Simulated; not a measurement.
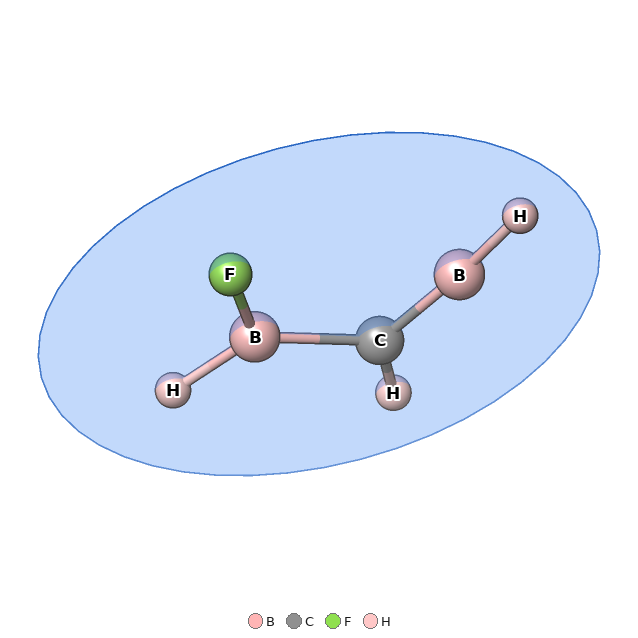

All proper rotation axes (lines) and mirror planes (discs) of the structure are drawn in. Distant atoms are faded towards the background colour. Computed geometry: PBE-D4/def2-SVP optimisation. No frequency run is at hand to confirm it as a minimum.

### Name the symmetry elements and the point group.

It has 1 mirror plane. Point group Cs. The group has 2 operations. The geometry is achiral, and symmetry allows a dipole moment.

The run behind this (7 atoms in its input) needed 11 s of wall time on 2 threads of Intel Xeon 6975P-C. The host was shared with other jobs. The program was a development build.
